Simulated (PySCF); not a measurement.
**PF3 (SMILES FP(F)F) at 5 levels**

We compute a comparison of 5 runs (SVWN5/STO-6G, BCCD(T)/STO-6G, CCSDT(Q)/STO-6G, CCSDT/STO-6G, CCSDTQ/STO-6G) of PF3. 

The calculation is run with PySCF 2.14.0.

32 further runs of the same task are left out: 15 that didn't finish, 17 set aside as unsound or not needed.

## 1. The molecule

PF3 has 4 atoms, charge 0, and is taken as a singlet. SMILES: `FP(F)F`. The coordinates come from a GFN2-xTB relaxation.

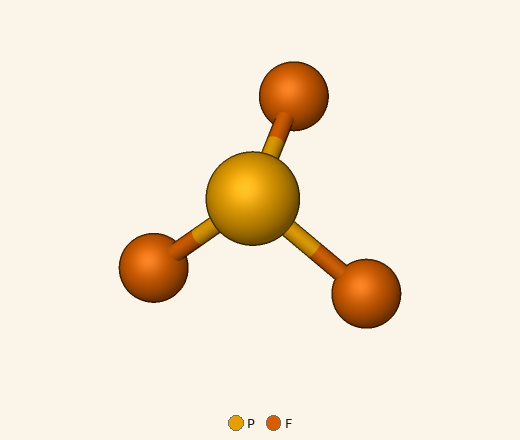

The structure, seen from a chosen angle (phosphorus amber, fluorine orange).

## 2. The energy at SVWN5/STO-6G (run 1)

calc.py

```python
from pyscf import gto, dft

mol = gto.M(
    atom='''
P       -0.004630       0.005090       0.642290
F        1.349610      -0.029560      -0.203150
F       -0.648490       1.180250      -0.228190
F       -0.696500      -1.155780      -0.210950
''',
    verbose=3,
    max_memory=1860,
    basis='sto-6g',
    spin=0,
)

mf = dft.RKS(mol, xc='svwn')
mf.grids.level = 5
mf.conv_tol = 1e-10
mf.kernel()
if not mf.converged:
    mf = mf.newton().run(mf.mo_coeff, mf.mo_occ)

etot = mf.e_tot
print('E = %.10f Eh' % etot)
```

Started as:

```bash
$ OMP_NUM_THREADS=1 python calc.py
```

The log of the run:

```text
converged SCF energy = -634.828484293592
E = -634.8284842936 Eh
```

Wall time 2.3 s (1 thread of Arm Neoverse V2, shared host); peak memory 0.15 GiB.

## 3. The energy at BCCD(T)/STO-6G (run 2)

input.py

```python
from pyscf import gto, cc
from pyscf.cc.bccd import bccd_kernel_

molecule = gto.Mole()
molecule.atom = 'P -0.004630 0.005090 0.642290; F 1.349610 -0.029560 -0.203150; F -0.648490 1.180250 -0.228190; F -0.696500 -1.155780 -0.210950'
molecule.charge = 0
molecule.verbose = 4
molecule.max_memory = 1860
molecule.basis = 'sto-6g'
molecule.spin = 0
molecule.build()

mf = molecule.RHF()
mf.conv_tol = 1e-10
mf.kernel()
if not mf.converged:
    mf = mf.newton().run(mf.mo_coeff, mf.mo_occ)

mycc = cc.CCSD(mf, frozen=8).run()
mycc = bccd_kernel_(mycc, diis=True)
e_t = mycc.ccsd_t()
e_tot = mycc.e_tot + e_t
print('E(%s) = %.9f' % ('BCCD(T)', e_tot))
```

Started as:

```bash
$ OMP_NUM_THREADS=1 python input.py
```

The log of the run:

```text
PySCF version 2.14.0

[INPUT] num. atoms = 4
[INPUT] num. electrons = 42
[INPUT] charge = 0
[INPUT] spin (= nelec alpha-beta = 2S) = 0
[INPUT] symmetry False subgroup None
[INPUT] Mole.unit = angstrom
[INPUT] Symbol           X                Y                Z      unit          X                Y                Z       unit  Magmom
[INPUT]  1 P     -0.004630000000   0.005090000000   0.642290000000 AA   -0.008749431957   0.009618705974   1.213752192547 Bohr   0.0
[INPUT]  2 F      1.349610000000  -0.029560000000  -0.203150000000 AA    2.550393274974  -0.055860304242  -0.383897862205 Bohr   0.0
[INPUT]  3 F     -0.648490000000   1.180250000000  -0.228190000000 AA   -1.225468494519   2.230349258518  -0.431216604365 Bohr   0.0
[INPUT]  4 F     -0.696500000000  -1.155780000000  -0.210950000000 AA   -1.316194245760  -2.184107660250  -0.398637725977 Bohr   0.0

nuclear repulsion = 189.190298308544
number of shells = 14
number of NR pGTOs = 144
number of NR cGTOs = 24
basis = sto-6g
ecp = {}

[... 37 lines left out ...]
converged SCF energy = -636.428843676875
[... 12 lines left out ...]
Init t2, MP2 energy = -636.506513861657  E_corr(MP2) -0.0776701847814214
[... 12 lines left out ...]
CCSD converged
[... 25 lines left out ...]
CCSD converged
[... 23 lines left out ...]
CCSD converged
[... 3 lines left out ...]
******** <class 'pyscf.cc.ccsd.CCSD'> ********
CC2 = 0
CCSD nocc = 13, nmo = 16
frozen orbitals 8
max_cycle = 50
direct = 0
conv_tol = 1e-07
conv_tol_normt = 1e-05
diis_space = 6
diis_start_cycle = 0
diis_start_energy_diff = 1e+09
Init E_corr(CCSD) = -0.101972540552699
cycle = 1  E_corr(CCSD) = -0.102057695330023  dE = -8.51547773e-05  norm(t1,t2) = 0.000519133
cycle = 2  E_corr(CCSD) = -0.102017905249188  dE = 3.97900808e-05  norm(t1,t2) = 9.28688e-05
cycle = 3  E_corr(CCSD) = -0.102022133144995  dE = -4.22789581e-06  norm(t1,t2) = 5.01683e-05
cycle = 4  E_corr(CCSD) = -0.102018891559943  dE = 3.24158505e-06  norm(t1,t2) = 1.58021e-05
cycle = 5  E_corr(CCSD) = -0.102018914056506  dE = -2.24965634e-08  norm(t1,t2) = 4.02865e-06
CCSD converged
E(CCSD) = -636.5251944988006  E_corr = -0.1020189140565063
BCC iter:    2  E:    -636.525194498801  dE:    1.012e-05  |t1|:    4.216e-06
CCSD(T) correction = -0.00630068009683869
E(BCCD(T)) = -636.531495179
```

Wall time 1.1 s (1 thread of Arm Neoverse V2, shared host); peak memory 0.12 GiB.

Runs 3 to 4 aren't shown in full; the table further down has their settings and results.

## 4. A single-point energy at CCSDTQ/STO-6G (run 5)

run.py

```python
# PF3
from pyscf import gto, cc

mol = gto.Mole()
mol.atom = '''
P       -0.004630       0.005090       0.642290
F        1.349610      -0.029560      -0.203150
F       -0.648490       1.180250      -0.228190
F       -0.696500      -1.155780      -0.210950
'''
mol.max_memory = 1860
mol.basis = 'sto-6g'
mol.verbose = 4
mol.spin = 0
mol.build()

hf = mol.RHF()
hf.conv_tol = 1e-10
hf.kernel()
if not hf.converged:
    hf = hf.newton().run(hf.mo_coeff, hf.mo_occ)

mycc = cc.CCSDTQ(hf, frozen=8)
mycc.kernel()
e_tot = mycc.e_tot
print(f'total energy: {e_tot:.8f} hartree')
```

Started as:

```bash
$ OMP_NUM_THREADS=1 python run.py
```

The log of the run:

```text
PySCF version 2.14.0

[INPUT] num. atoms = 4
[INPUT] num. electrons = 42
[INPUT] charge = 0
[INPUT] spin (= nelec alpha-beta = 2S) = 0
[INPUT] symmetry False subgroup None
[INPUT] Mole.unit = angstrom
[INPUT] Symbol           X                Y                Z      unit          X                Y                Z       unit  Magmom
[INPUT]  1 P     -0.004630000000   0.005090000000   0.642290000000 AA   -0.008749431957   0.009618705974   1.213752192547 Bohr   0.0
[INPUT]  2 F      1.349610000000  -0.029560000000  -0.203150000000 AA    2.550393274974  -0.055860304242  -0.383897862205 Bohr   0.0
[INPUT]  3 F     -0.648490000000   1.180250000000  -0.228190000000 AA   -1.225468494519   2.230349258518  -0.431216604365 Bohr   0.0
[INPUT]  4 F     -0.696500000000  -1.155780000000  -0.210950000000 AA   -1.316194245760  -2.184107660250  -0.398637725977 Bohr   0.0

nuclear repulsion = 189.190298308544
number of shells = 14
number of NR pGTOs = 144
number of NR cGTOs = 24
basis = sto-6g
ecp = {}

[... 37 lines left out ...]
converged SCF energy = -636.428843676875
[... 22 lines left out ...]
Init t2, MP2 energy = -636.506513861657  E_corr(MP2) -0.077670184781
[... 17 lines left out ...]
RCCSDTQ converged
[... 3 lines left out ...]
total energy: -636.53268763 hartree
```

It took 22 s on 1 thread of Arm Neoverse V2, shared host; peak memory 0.18 GiB.

## 5. All runs side by side

```
run            level  integration grid  frozen core orbitals  energy (Eh)  dipole moment (D) of the reference  HOMO energy (eV)  LUMO energy (eV)  wall time
  1     SVWN5/STO-6G                 5                     –  -634.828484                                0.80             -2.44              4.85      2.3 s
  2   BCCD(T)/STO-6G                 –                     8  -636.531495                                   –                 –                 –      1.1 s
  3  CCSDT(Q)/STO-6G                 –                     8  -636.532748                                1.76             -8.94             10.70        6 s
  4     CCSDT/STO-6G                 –                     8  -636.532455                                1.76             -8.94             10.70        2 s
  5    CCSDTQ/STO-6G                 –                     8  -636.532688                                1.76             -8.94             10.70       22 s
```

## 6. Outcome

| quantity | value |
| --- | --- |
| run 5: total energy | -636.53269 Eh |
| run 5: dipole moment (Hartree–Fock density) | 1.76 D |
| run 5: HOMO energy (Hartree–Fock orbitals) | -8.94 eV |
| run 5: LUMO energy (Hartree–Fock orbitals) | 10.70 eV |
| run 5: HOMO–LUMO gap (Hartree–Fock orbitals) | 19.63 eV |
| run 5: correlation energy (8 core orbitals frozen) | -103.8 mEh |
| run 5: T1 diagnostic | 0.012 |

In words: In runs 1, 2, 3, 4, 5 the basis is minimal, so the values are rough. All runs together took 34 s, the longest 22 s.
